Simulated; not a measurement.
**C2H4AlFO (SMILES C=C[O][AlH][F]): the energy, rung by rung**

The species is C2H4AlFO (9 atoms), meant as a singlet with charge 0. SMILES: `C=C[O][AlH][F]`. The shape was relaxed beforehand at PBE0/def2-SVP. This is one conformer, not always the lowest.

```tsv
atom	x (Å)	y (Å)	z (Å)
C	-1.5598	-0.3520	1.1267
C	-0.7678	-0.3379	0.0536
O	0.4572	0.2084	0.0412
Al	1.8226	0.5213	-0.9108
F	3.0637	1.3173	-0.1553
H	-1.2379	0.0932	2.0709
H	-2.5458	-0.8142	1.0669
H	-1.0974	-0.7882	-0.8945
H	1.9538	0.1056	-2.4161
```

Each level gives the dissociation energy of the H9–Al4 bond into doublet H and doublet C2H3AlFO (shapes relaxed at PBE0/def2-SVP, no zero-point term) (eV). The values are calculated.

| level | kind | program | value (eV) | CPU time (all runs) |
| --- | --- | --- | --- | --- |
| HF/def2-SVP | Hartree–Fock | unnamed code | 3.07 | 2.2 s |
| r2SCAN/def2-SVP | meta-GGA | unnamed code | 3.70 | 5.8 s |
| B3LYP/def2-SVP | global hybrid | unnamed code | 3.83 | 3.2 s |
| PBE0-D4/def2-SVP | global hybrid | unnamed code | 3.69 | 3.4 s |
| wB97M-V/def2-SVP | range-separated hybrid | unnamed code | 3.99 | 12 s |

The values span 3.07 to 3.99 eV. Hartree–Fock misses the correlation of the electron pair that is broken and comes out low. Measured bond enthalpies also hold zero-point and thermal terms, a few tenths of an eV less. Times are those of the runs behind each value, whatever else they computed, on shared processors: orders of magnitude only.

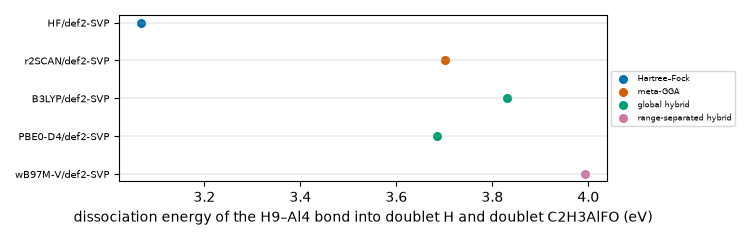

The values of the table, level by level.

Hardware used for the timed runs behind this: one thread of AMD EPYC 9R45 (Zen 5). The hosts were shared with other jobs. The program was a development build.
